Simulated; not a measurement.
# The atoms of Mg₁₀Fe₂Ge₂₃O₅₉ glass

A Mg₁₀Fe₂Ge₂₃O₅₉ glass at 3.74 g/cm³. 94 atoms were melted at 4000 K with the pair potential of Pedone and co-workers (2006) and cooled to 300 K at 100 K/ps; the structure is a snapshot at 300 K. The frame is the periodic cell; solids at its faces reach over the edge.

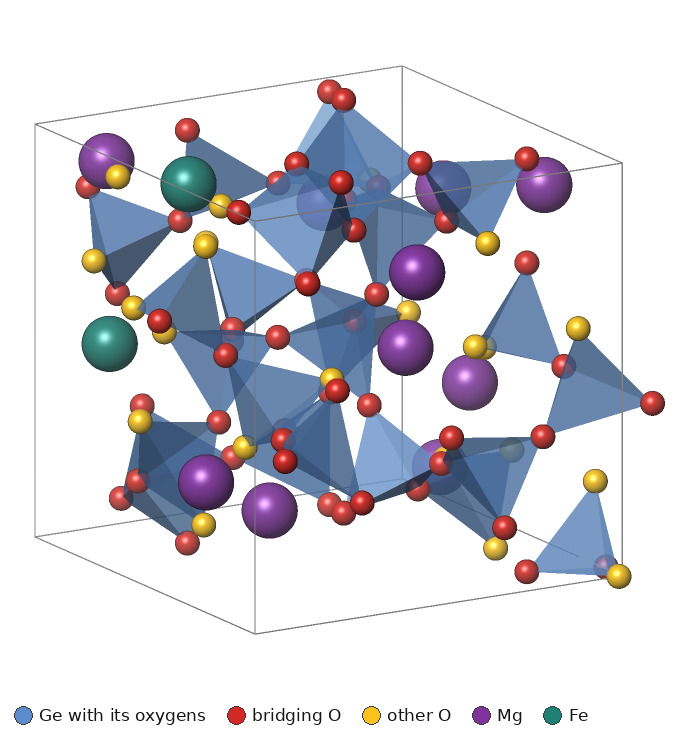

Each solid has a Ge atom inside and that atom's oxygens at its corners. 37 of the 59 oxygens (red) bridge: they belong to two or more such atoms. The other 22 (yellow) don't. Of the 36 pairs of neighbouring polyhedra, 35 share a corner and 1 an edge.

Values given without a source come from calculations.

Measured cost: 99 s on 4 threads of Arm Neoverse V1, shared host (SCF, PBE, spin-polarised, Mg10Fe2Ge23O59, 94 atoms, k-mesh 1×1×1, cutoff 420 eV).
